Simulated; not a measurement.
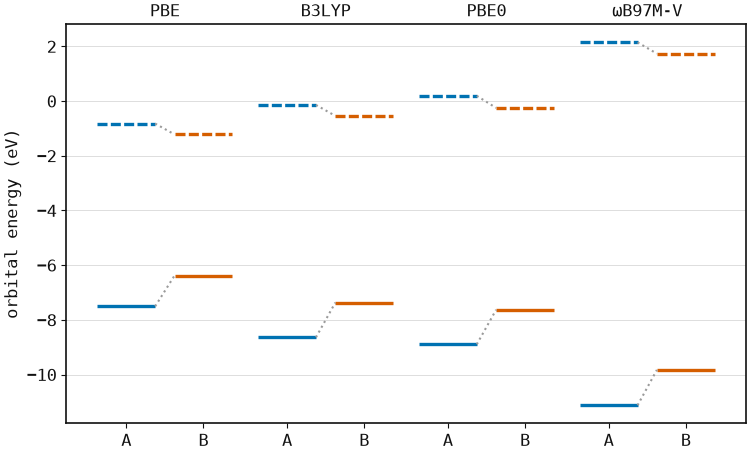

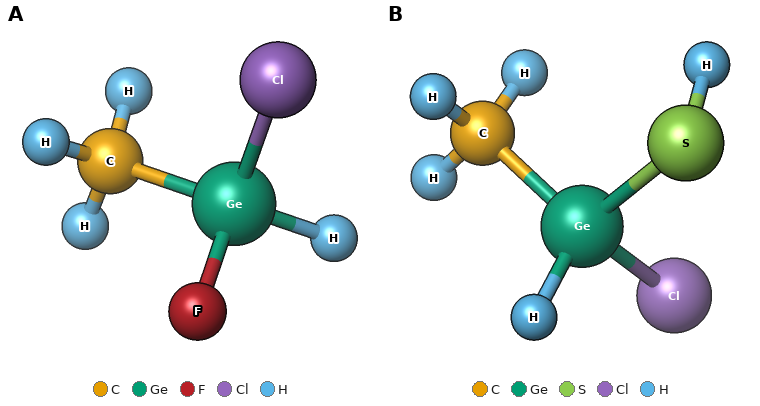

One change: A, CH₄ClFGe (SMILES [CH3][Ge@H]([F])[Cl]), becomes B, CH₅ClGeS (SMILES [CH3][Ge@H]([SH])[Cl]). F on Ge is replaced by SH. HOMO (solid) and LUMO (dashed) computed in def2-TZVPP at PBE0-D4/def2-TZVP geometries, both minima by their frequencies, gas phase. Empty levels above zero depend strongly on the basis.

Q: What does the change do to HOMO and LUMO?

A: PBE: the HOMO rises by 1.12 eV, the LUMO falls by 0.40 eV, and the separation goes from 6.68 to 5.16 eV. B3LYP: the HOMO rises by 1.27 eV, the LUMO falls by 0.40 eV, and the separation goes from 8.50 to 6.83 eV. PBE0: the HOMO rises by 1.26 eV, the LUMO falls by 0.44 eV, and the separation goes from 9.09 to 7.38 eV. ωB97M-V: the HOMO rises by 1.29 eV, the LUMO falls by 0.41 eV, and the separation goes from 13.27 to 11.56 eV.

Q: Do the functionals agree on the effect?

A: They agree on the direction for both levels; the HOMO shift lies between 1.12 and 1.29 eV and the LUMO shift between −0.44 and −0.40 eV, while the separations themselves differ by up to 6.6 eV between functionals.
